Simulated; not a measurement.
# InSe (Fm-3m): energy and pressure against volume

How does InSe (Fm-3m) respond to strong compression and slight expansion?

Computed with an electronic-structure code (DFT PBE, scalar-relativistic, plane waves, PAW, unless a step's input says otherwise).

The runs add the D3(BJ) dispersion term to the functional named.

### 1 Starting point

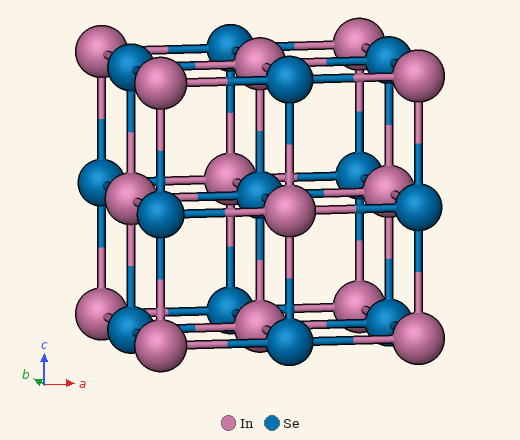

Start, viewed slightly off an axis; indium pink, selenium blue. Atoms on the faces are drawn again on the opposite ones. The cell drawn here is the conventional one.

Coordinates:

```cif
data_structure
_symmetry_space_group_name_H-M 'Fm-3m'
_symmetry_Int_Tables_number 225
_cell_length_a 5.8426
_cell_length_b 5.8426
_cell_length_c 5.8426
_cell_angle_alpha 90.000
_cell_angle_beta 90.000
_cell_angle_gamma 90.000
_cell_volume 199.44
loop_
_atom_site_label
_atom_site_type_symbol
_atom_site_symmetry_multiplicity
_atom_site_Wyckoff_symbol
_atom_site_fract_x
_atom_site_fract_y
_atom_site_fract_z
_atom_site_occupancy
In1 In 4 a 0.00000 0.00000 0.00000 1
Se1 Se 4 b 0.50000 0.00000 0.00000 1
```

An earlier run at PBE left this cell at 24.930 Å³/atom and 0.01 GPa (14×14×14 mesh).

### 2 Volume × 0.96

The input, input.yaml:

```yaml
crystal:
  lattice:
    - [0.0, 2.8817964654, 2.8817964654]
    - [2.8817964654, 0.0, 2.8817964654]
    - [2.8817964654, 2.8817964654, 0.0]
  atoms:
    - { symbol: In, position: [0.0, 0.0, 0.0] }
    - { symbol: Se, position: [0.5, 0.5, 0.5] }
basis:
  ecutwfc: 420
  ecutrho_ratio: 4
kpoints:
  mp_grid: { grid: [14, 14, 14] }
hamiltonian:
  xc: pbe
  dispersion: d3bj
scf:
  occupations: { method: gaussian, width: 0.05 }
output:
  forces: true
  stress: true
  eigenvalues: true
```

The run is started by

```sh
> dft run input.yaml --threads 1 --pin off --max-ram 2560MiB --backend cpu --events-out ev --progress --plain --runs-dir out
```

The program printed, cut to the lines that bear on the results:

```text
Warning: RAYON_NUM_THREADS=1 ignored (pool sized by the plan → 1); use --threads N
[...]
Pseudopotentials: kind: paw
Pseudopotential: In, paw, valence charge 13, recommended cutoff 420 eV (normal), In.paw
Pseudopotential: Se, paw, valence charge 16, recommended cutoff 420 eV (normal), Se.paw
Functional definition: PBE
[...]
Crystal: 2 atoms, lattice volume = 47.865 Å³
Basis set: ecut = 420 eV, 941 PW (Γ), exchange–correlation on 60×60×60 points (8 copies of the dense FFT grid, shifted against one another)
Bands: 19, of which v1, the nominal top of the filled ones, is band 15 counted from 1 (14 counted from 0)
Symmetry: 48 space group operations
Space group: Fm-3m (ITA 225), of the structure as read, at distance tolerance 3.6e-5 Å
k-points: 104 of 2744
[...]
SCF iter   1: F=—  HF=-11068.467621 eV  |F-HF|=—  |Δ(HF+E_count)|=         —  Δρ=6.77e-4  dr2=7.47e-5  ethr=1.77e-3  ⟨swp⟩=5.9  Hψ=9569  notcnv=0
[...]
SCF iter   6: F=-11068.466836 eV  HF=-11068.466836 eV  |F-HF|=1.04e-8  |Δ(HF+E_count)|=   2.86e-7  Δρ=8.97e-6  dr2=2.27e-8  ethr=3.45e-10  ⟨swp⟩=4.1  Hψ=8488  notcnv=0
[...]
SCF converged after 6 iterations
Free energy (F): -11068.466836 eV
[...]
E sigma→0 (E₀):  -11068.466039 eV
Entropy (-TS):   -0.001596 eV (-0.798 meV/atom)
Fermi energy:    10.565159 eV
[...]
--- Forces (eV/Å), atoms counted from 1 ---
  atom   1  In    -0.00000000    -0.00000000     0.00000000
  atom   2  Se     0.00000000    -0.00000000     0.00000000
[...]
--- Stress (GPa, compression-positive) ---
        2.546374      -0.000000       0.000000
        0.000000       2.546374      -0.000000
        0.000000      -0.000000       2.546374
  P = ⅓ Tr σ = 2.5464 GPa (25.464 kbar)
--- Band table (eV; the first three rows and the last of 104) ---
  k-point 0: bands = ["-37.6764", "-37.6764", "-37.6745", "-37.6745", "-37.6745", "-4.2970", "-4.2970", "-4.2852", "-4.2852", "-4.2852", "-4.0506", "7.6684", "8.1868", "8.1868", "8.1868", "16.9121", "16.9121", "16.9121", "17.1202"]
[...]
```

It took 7.2 s on 1 thread of Intel Xeon Platinum 8259CL at 2.50GHz (Skylake/Cascade Lake), shared host; peak memory 0.45 GiB.

Result: volume 23.933 Å³/atom, pressure 2.55 GPa, a metal on this mesh.

### 3 Volume × 1.04

Changes to input.yaml since step 2:

```diff
@@ -2,5 +2,5 @@
   lattice:
-    - [0.0, 2.8817964654, 2.8817964654]
-    - [2.8817964654, 0.0, 2.8817964654]
-    - [2.8817964654, 2.8817964654, 0.0]
+    - [0.0, 2.9597203127, 2.9597203127]
+    - [2.9597203127, 0.0, 2.9597203127]
+    - [2.9597203127, 2.9597203127, 0.0]
   atoms:
```

The run is started by

```sh
> dft run input.yaml --threads 1 --pin off --max-ram 2560MiB --backend cpu --events-out ev --progress --plain --runs-dir out
```

The program printed, cut to the lines that bear on the results:

```text
Warning: RAYON_NUM_THREADS=1 ignored (pool sized by the plan → 1); use --threads N
[...]
[... 4 set-up lines as earlier in the session ...]
[...]
Crystal: 2 atoms, lattice volume = 51.854 Å³
Basis set: ecut = 420 eV, 965 PW (Γ), exchange–correlation on 60×60×60 points (8 copies of the dense FFT grid, shifted against one another)
Bands: 19, of which v1, the nominal top of the filled ones, is band 15 counted from 1 (14 counted from 0)
[... 1 set-up line as earlier in the session ...]
Space group: Fm-3m (ITA 225), of the structure as read, at distance tolerance 3.7e-5 Å
k-points: 104 of 2744
[...]
SCF iter   1: F=—  HF=-11068.470025 eV  |F-HF|=—  |Δ(HF+E_count)|=         —  Δρ=6.76e-4  dr2=1.31e-4  ethr=1.77e-3  ⟨swp⟩=6.0  Hψ=9595  notcnv=0
[...]
SCF iter   6: F=-11068.469278 eV  HF=-11068.469278 eV  |F-HF|=3.69e-9  |Δ(HF+E_count)|=   3.88e-8  Δρ=1.48e-6  dr2=1.95e-9  ethr=1.61e-10  ⟨swp⟩=3.4  Hψ=8151  notcnv=0
[...]
SCF converged after 6 iterations
Free energy (F): -11068.469278 eV
[...]
E sigma→0 (E₀):  -11068.468420 eV
Entropy (-TS):   -0.001715 eV (-0.858 meV/atom)
Fermi energy:    9.231631 eV
[...]
--- Forces (eV/Å), atoms counted from 1 ---
  atom   1  In    -0.00000000     0.00000000     0.00000000
  atom   2  Se     0.00000000     0.00000000     0.00000000
[...]
--- Stress (GPa, compression-positive) ---
       -2.000855      -0.000000       0.000000
       -0.000000      -2.000855      -0.000000
       -0.000000       0.000000      -2.000855
  P = ⅓ Tr σ = -2.0009 GPa (-20.009 kbar)
--- Band table (eV; the first three rows and the last of 104) ---
  k-point 0: bands = ["-38.7271", "-38.7271", "-38.7260", "-38.7260", "-38.7260", "-5.4268", "-5.4268", "-5.4196", "-5.4196", "-5.4196", "-4.7424", "6.1830", "7.1542", "7.1542", "7.1542", "15.5506", "15.5506", "15.5506", "15.7302"]
[...]
```

Wall time 6.4 s (1 thread of Intel Xeon Platinum 8259CL at 2.50GHz (Skylake/Cascade Lake), shared host); peak memory 0.44 GiB.

In short: volume 25.927 Å³/atom, pressure -2.00 GPa, metallic.

### 4 Volume × 0.92

Changes to input.yaml since step 3:

```diff
@@ -2,5 +2,5 @@
   lattice:
-    - [0.0, 2.9597203127, 2.9597203127]
-    - [2.9597203127, 0.0, 2.9597203127]
-    - [2.9597203127, 2.9597203127, 0.0]
+    - [0.0, 2.8412023755, 2.8412023755]
+    - [2.8412023755, 0.0, 2.8412023755]
+    - [2.8412023755, 2.8412023755, 0.0]
   atoms:
```

The run is started by

```sh
> dft run input.yaml --threads 1 --pin off --max-ram 2560MiB --backend cpu --events-out ev --progress --plain --runs-dir out
```

The program printed, cut to the lines that bear on the results:

```text
Warning: RAYON_NUM_THREADS=1 ignored (pool sized by the plan → 1); use --threads N
[...]
[... 4 set-up lines as earlier in the session ...]
[...]
Crystal: 2 atoms, lattice volume = 45.871 Å³
Basis set: ecut = 420 eV, 893 PW (Γ), exchange–correlation on 54×54×54 points (8 copies of the dense FFT grid, shifted against one another)
Bands: 19, of which v1, the nominal top of the filled ones, is band 15 counted from 1 (14 counted from 0)
[... 2 set-up lines as earlier in the session ...]
k-points: 104 of 2744
[...]
SCF iter   1: F=—  HF=-11068.417098 eV  |F-HF|=—  |Δ(HF+E_count)|=         —  Δρ=7.58e-4  dr2=9.21e-5  ethr=1.77e-3  ⟨swp⟩=5.8  Hψ=9513  notcnv=0
[...]
SCF iter   6: F=-11068.416250 eV  HF=-11068.416250 eV  |F-HF|=5.18e-9  |Δ(HF+E_count)|=   1.46e-7  Δρ=9.04e-6  dr2=2.70e-8  ethr=3.45e-10  ⟨swp⟩=5.8  Hψ=8937  notcnv=0
[...]
SCF converged after 6 iterations
Free energy (F): -11068.416250 eV
[...]
E sigma→0 (E₀):  -11068.415358 eV
Entropy (-TS):   -0.001785 eV (-0.892 meV/atom)
Fermi energy:    11.326593 eV
[...]
--- Forces (eV/Å), atoms counted from 1 ---
  atom   1  In     0.00000000     0.00000000     0.00000000
  atom   2  Se     0.00000000     0.00000000    -0.00000000
[...]
--- Stress (GPa, compression-positive) ---
        5.690701       0.000000       0.000000
       -0.000000       5.690701       0.000000
        0.000000       0.000000       5.690701
  P = ⅓ Tr σ = 5.6907 GPa (56.907 kbar)
--- Band table (eV; the first three rows and the last of 104) ---
  k-point 0: bands = ["-37.0895", "-37.0895", "-37.0872", "-37.0872", "-37.0872", "-3.6708", "-3.6659", "-3.6659", "-3.6515", "-3.6515", "-3.6515", "8.5209", "8.7697", "8.7697", "8.7697", "17.5795", "17.5795", "17.5795", "18.0010"]
[...]
```

It took 5.5 s on 1 thread of Intel Xeon Platinum 8259CL at 2.50GHz (Skylake/Cascade Lake), shared host; peak memory 0.43 GiB.

In short: volume 22.935 Å³/atom, pressure 5.69 GPa, no gap.

### 5 Volume × 0.88

Changes to input.yaml since step 4:

```diff
@@ -2,5 +2,5 @@
   lattice:
-    - [0.0, 2.8412023755, 2.8412023755]
-    - [2.8412023755, 0.0, 2.8412023755]
-    - [2.8412023755, 2.8412023755, 0.0]
+    - [0.0, 2.7994139174, 2.7994139174]
+    - [2.7994139174, 0.0, 2.7994139174]
+    - [2.7994139174, 2.7994139174, 0.0]
   atoms:
```

The run is started by

```sh
> dft run input.yaml --threads 1 --pin off --max-ram 2560MiB --backend cpu --events-out ev --progress --plain --runs-dir out
```

The program printed, cut to the lines that bear on the results:

```text
Warning: RAYON_NUM_THREADS=1 ignored (pool sized by the plan → 1); use --threads N
[...]
[... 4 set-up lines as earlier in the session ...]
[...]
Crystal: 2 atoms, lattice volume = 43.876 Å³
Basis set: ecut = 420 eV, 869 PW (Γ), exchange–correlation on 54×54×54 points (8 copies of the dense FFT grid, shifted against one another)
Bands: 19, of which v1, the nominal top of the filled ones, is band 15 counted from 1 (14 counted from 0)
[... 1 set-up line as earlier in the session ...]
Space group: Fm-3m (ITA 225), of the structure as read, at distance tolerance 3.5e-5 Å
k-points: 104 of 2744
[...]
SCF iter   1: F=—  HF=-11068.323002 eV  |F-HF|=—  |Δ(HF+E_count)|=         —  Δρ=8.98e-4  dr2=1.71e-4  ethr=1.77e-3  ⟨swp⟩=5.8  Hψ=9522  notcnv=0
[...]
SCF iter   6: F=-11068.322102 eV  HF=-11068.322102 eV  |F-HF|=1.81e-8  |Δ(HF+E_count)|=   1.98e-7  Δρ=1.14e-5  dr2=4.32e-8  ethr=3.45e-10  ⟨swp⟩=4.0  Hψ=8539  notcnv=0
[...]
SCF converged after 6 iterations
Free energy (F): -11068.322102 eV
[...]
E sigma→0 (E₀):  -11068.321076 eV
Entropy (-TS):   -0.002053 eV (-1.026 meV/atom)
Fermi energy:    12.153911 eV
[...]
--- Forces (eV/Å), atoms counted from 1 ---
  atom   1  In     0.00000000    -0.00000000     0.00000000
  atom   2  Se     0.00000000    -0.00000000    -0.00000000
[...]
--- Stress (GPa, compression-positive) ---
        9.576342       0.000000       0.000000
       -0.000000       9.576342       0.000000
       -0.000000      -0.000000       9.576342
  P = ⅓ Tr σ = 9.5763 GPa (95.763 kbar)
--- Band table (eV; the first three rows and the last of 104) ---
  k-point 0: bands = ["-36.4573", "-36.4573", "-36.4545", "-36.4545", "-36.4545", "-3.2654", "-2.9847", "-2.9847", "-2.9673", "-2.9673", "-2.9673", "9.4041", "9.4041", "9.4041", "9.4594", "18.3068", "18.3068", "18.3068", "18.9562"]
[...]
```

Wall time 5.5 s (1 thread of Intel Xeon Platinum 8259CL at 2.50GHz (Skylake/Cascade Lake), shared host); peak memory 0.43 GiB.

In short: volume 21.938 Å³/atom, pressure 9.58 GPa, metallic.

### 6 Volume × 0.84

Changes to input.yaml since step 5:

```diff
@@ -2,5 +2,5 @@
   lattice:
-    - [0.0, 2.7994139174, 2.7994139174]
-    - [2.7994139174, 0.0, 2.7994139174]
-    - [2.7994139174, 2.7994139174, 0.0]
+    - [0.0, 2.7563391605, 2.7563391605]
+    - [2.7563391605, 0.0, 2.7563391605]
+    - [2.7563391605, 2.7563391605, 0.0]
   atoms:
```

The run is started by

```sh
> dft run input.yaml --threads 1 --pin off --max-ram 2560MiB --backend cpu --events-out ev --progress --plain --runs-dir out
```

The program printed, cut to the lines that bear on the results:

```text
Warning: RAYON_NUM_THREADS=1 ignored (pool sized by the plan → 1); use --threads N
[...]
[... 4 set-up lines as earlier in the session ...]
[...]
Crystal: 2 atoms, lattice volume = 41.882 Å³
Basis set: ecut = 420 eV, 869 PW (Γ), exchange–correlation on 54×54×54 points (8 copies of the dense FFT grid, shifted against one another)
Bands: 19, of which v1, the nominal top of the filled ones, is band 15 counted from 1 (14 counted from 0)
[... 2 set-up lines as earlier in the session ...]
k-points: 104 of 2744
[...]
SCF iter   1: F=—  HF=-11068.174124 eV  |F-HF|=—  |Δ(HF+E_count)|=         —  Δρ=1.14e-3  dr2=2.98e-4  ethr=1.77e-3  ⟨swp⟩=5.8  Hψ=9614  notcnv=0
[...]
SCF iter   7: F=-11068.173179 eV  HF=-11068.173179 eV  |F-HF|=1.94e-9  |Δ(HF+E_count)|=   3.61e-8  Δρ=2.54e-6  dr2=2.33e-9  ethr=3.45e-10  ⟨swp⟩=5.5  Hψ=7869  notcnv=0
[...]
SCF converged after 7 iterations
Free energy (F): -11068.173179 eV
[...]
E sigma→0 (E₀):  -11068.172230 eV
Entropy (-TS):   -0.001898 eV (-0.949 meV/atom)
Fermi energy:    13.040780 eV
[...]
--- Forces (eV/Å), atoms counted from 1 ---
  atom   1  In    -0.00000000    -0.00000000    -0.00000000
  atom   2  Se     0.00000000    -0.00000000     0.00000000
[...]
--- Stress (GPa, compression-positive) ---
       14.554955      -0.000000       0.000000
       -0.000000      14.554955      -0.000000
        0.000000      -0.000000      14.554955
  P = ⅓ Tr σ = 14.5550 GPa (145.550 kbar)
--- Band table (eV; the first three rows and the last of 104) ---
  k-point 0: bands = ["-35.7601", "-35.7601", "-35.7566", "-35.7566", "-35.7566", "-2.8266", "-2.2530", "-2.2530", "-2.2323", "-2.2323", "-2.2323", "10.1013", "10.1013", "10.1013", "10.4967", "19.1026", "19.1026", "19.1026", "19.9941"]
[...]
```

Run time: 7.6 s. Hardware: 1 thread of Intel Xeon Platinum 8259CL at 2.50GHz (Skylake/Cascade Lake), shared host; peak memory 0.43 GiB.

Read off: volume 20.941 Å³/atom, pressure 14.55 GPa, a metal on this mesh.

### 7 Volume × 0.8

Changes to input.yaml since step 6:

```diff
@@ -2,5 +2,5 @@
   lattice:
-    - [0.0, 2.7563391605, 2.7563391605]
-    - [2.7563391605, 0.0, 2.7563391605]
-    - [2.7563391605, 2.7563391605, 0.0]
+    - [0.0, 2.7118743018, 2.7118743018]
+    - [2.7118743018, 0.0, 2.7118743018]
+    - [2.7118743018, 2.7118743018, 0.0]
   atoms:
```

The run is started by

```sh
> dft run input.yaml --threads 1 --pin off --max-ram 2560MiB --backend cpu --events-out ev --progress --plain --runs-dir out
```

The program printed, cut to the lines that bear on the results:

```text
Warning: RAYON_NUM_THREADS=1 ignored (pool sized by the plan → 1); use --threads N
[...]
[... 4 set-up lines as earlier in the session ...]
[...]
Crystal: 2 atoms, lattice volume = 39.888 Å³
Basis set: ecut = 420 eV, 749 PW (Γ), exchange–correlation on 54×54×54 points (8 copies of the dense FFT grid, shifted against one another)
Bands: 19, of which v1, the nominal top of the filled ones, is band 15 counted from 1 (14 counted from 0)
[... 1 set-up line as earlier in the session ...]
Space group: Fm-3m (ITA 225), of the structure as read, at distance tolerance 3.4e-5 Å
k-points: 104 of 2744
[...]
SCF iter   1: F=—  HF=-11067.955819 eV  |F-HF|=—  |Δ(HF+E_count)|=         —  Δρ=1.34e-3  dr2=4.97e-4  ethr=1.77e-3  ⟨swp⟩=5.8  Hψ=9672  notcnv=0
[...]
SCF iter   7: F=-11067.954788 eV  HF=-11067.954788 eV  |F-HF|=1.13e-9  |Δ(HF+E_count)|=   7.55e-9  Δρ=3.12e-6  dr2=3.05e-9  ethr=3.45e-10  ⟨swp⟩=5.2  Hψ=7372  notcnv=0
[...]
SCF converged after 7 iterations
Free energy (F): -11067.954788 eV
[...]
E sigma→0 (E₀):  -11067.953922 eV
Entropy (-TS):   -0.001734 eV (-0.867 meV/atom)
Fermi energy:    14.017305 eV
[...]
--- Forces (eV/Å), atoms counted from 1 ---
  atom   1  In     0.00000000     0.00000000     0.00000000
  atom   2  Se     0.00000000    -0.00000000     0.00000000
[...]
--- Stress (GPa, compression-positive) ---
       20.758242       0.000000       0.000000
        0.000000      20.758242      -0.000000
        0.000000       0.000000      20.758242
  P = ⅓ Tr σ = 20.7582 GPa (207.582 kbar)
--- Band table (eV; the first three rows and the last of 104) ---
  k-point 0: bands = ["-35.0010", "-35.0010", "-34.9968", "-34.9968", "-34.9968", "-2.3527", "-1.4587", "-1.4587", "-1.4346", "-1.4346", "-1.4346", "10.8681", "10.8681", "10.8681", "11.6483", "19.9779", "19.9779", "19.9779", "21.1281"]
[...]
```

Run time: 7.4 s. Hardware: 1 thread of Intel Xeon Platinum 8259CL at 2.50GHz (Skylake/Cascade Lake), shared host; peak memory 0.42 GiB.

This gives: volume 19.944 Å³/atom, pressure 20.76 GPa, metallic.

### 8 The curve

```csv
volume (Å³/atom),energy above the lowest (meV/atom),pressure (GPa),gap on the mesh (eV),space group
19.944,263.7,20.8,0.00,Fm-3m
20.941,154.6,14.6,0.00,Fm-3m
21.938,80.2,9.6,0.00,Fm-3m
22.935,33.0,5.7,0.00,Fm-3m
23.933,7.7,2.5,0.00,Fm-3m
24.930,0.0,0.0,0.00,Fm-3m
25.927,6.5,-2.0,0.00,Fm-3m
```

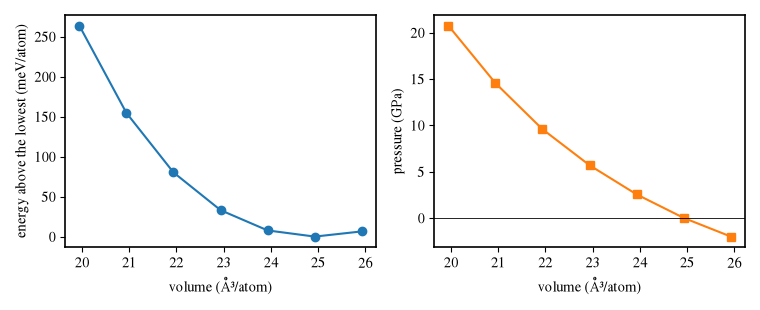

Energy and pressure against volume; lines join the points.

### 9 Summary of results

| quantity | value |
| --- | --- |
| range of pressure | -2.0 to 20.8 GPa |
| V0 (fit) | 24.94 Å³/atom |
| B0 (fit) | 56 GPa |
| B0′ (fit) | 4.43 |

A third-order Birch-Murnaghan fit follows the points with an rms miss of 0.05 meV/atom. Symmetry fixes shape and sites, so only the volume changes. Other structures may be lower in enthalpy at these pressures. Spin polarisation wasn't allowed in this run.
